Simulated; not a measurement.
# Bands of 1T-GeS₂ bilayer along high-symmetry lines

1T-GeS₂ bilayer, a = 3.413 Å in the plane. The plot shows bands calculated with the PBE functional (a plane-wave cutoff of 420 eV and 18 × 18 × 1 k-points). Zero is the top of the valence band.

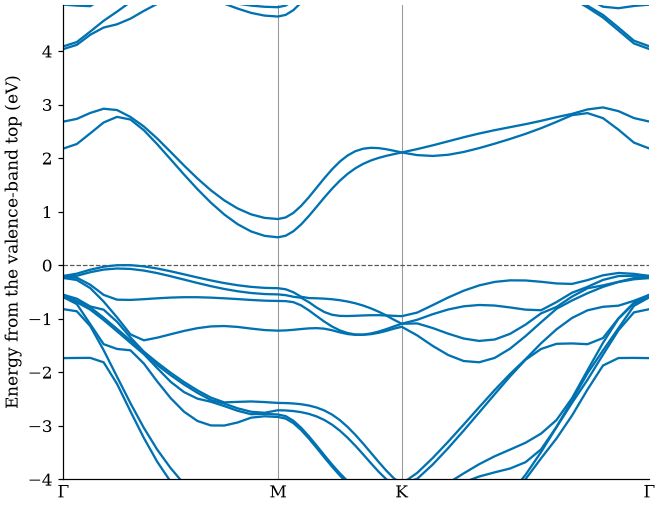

**Where on the path is the highest filled state?** Between Γ and M (about 31 % of the way from Γ).

**Where is the bottom of the conduction band?** At M.

**Is the gap on this path direct, and how large is it?** Indirect, 0.52 eV; the smallest vertical gap is 0.95 eV.

PBE as a rule gives too small a gap, so the measured one is probably larger. Spin–orbit coupling isn't included.

The run (SCF, bands and DOS, PBE-D3(BJ), GeS2, 6 atoms, k-mesh 18×18×1, cutoff 420 eV) took 21 s on 4 threads of Intel Xeon Platinum 8488C (Sapphire Rapids), shared host.
